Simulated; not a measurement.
# Redistribution: C2H4BrF + CHBrClF → C2H5F + CBr2ClF

Species: C2H4BrF `CC(F)Br`, singlet; CHBrClF (bromochlorofluoromethane) `FC(Cl)Br`, singlet; C2H5F `CCF`, singlet; CBr2ClF (dibromochlorofluoromethane) `FC(Cl)(Br)Br`, singlet. The partners trade Br for H; both sit on C, so the bond types are kept.

Shapes, held fixed at every level: PBE0-D4/def2-TZVP. Programs: an electronic-structure code. The zero-point and thermal change to 298 K, harmonic and unscaled (PBE0-D4/def2-TZVP), is -2.2 kJ/mol.

```csv
level,kind,ΔH(298 K) (kJ/mol),less CCSD(T)/def2-TZVPP
PBE-D4/def2-TZVPP,GGA,+35.4,-4.0
PBE0-D4/def2-TZVPP,global hybrid,+39.2,-0.2
wB97X-V/def2-TZVPP,range-separated hybrid,+38.8,-0.6
MP2/def2-SVP,perturbation theory,+31.9,-7.5
MP2/def2-TZVPP,perturbation theory,+34.5,-4.9
CCSD(T)/def2-SVP,coupled cluster or CI,+35.0,-4.4
CCSD/def2-TZVPP,coupled cluster or CI,+41.8,+2.4
CCSD(T)/def2-TZVPP,coupled cluster or CI,+39.4,0.0
```

The highest level, CCSD(T)/def2-TZVPP, gives ΔH(298 K) = +39.4 kJ/mol; the levels span +31.9 to +41.8. The column of differences is taken from that level and isn't an error. No measured value is set beside it here. Relativity is left out for Br. Outer-core shells of Br are correlated, in sets that cover them unevenly.

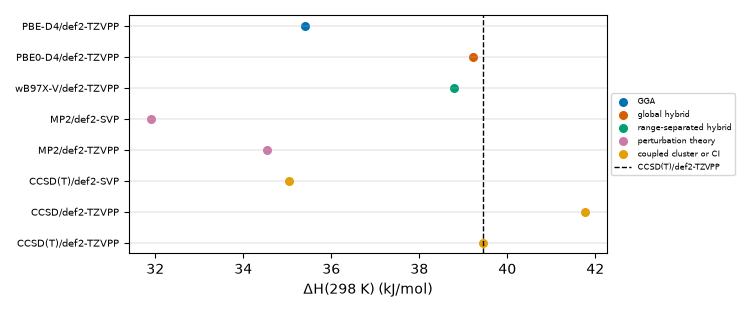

The values of the table, level by level.

Time and hardware: 24 timed runs behind this (inputs of 5 to 8 atoms) took 0.85 s to 2.4 min of wall time each (median 6 s), on 2 to 4 threads (processor not recorded). Among them: PBE-D4/def2-TZVPP single point (4 runs), 1.6 to 2.9 s each; CCSD(T)/def2-TZVPP single point (4 runs), 9.5 s to 2.4 min each. The times give a sense of scale, and aren't a controlled comparison. The program was a development build.
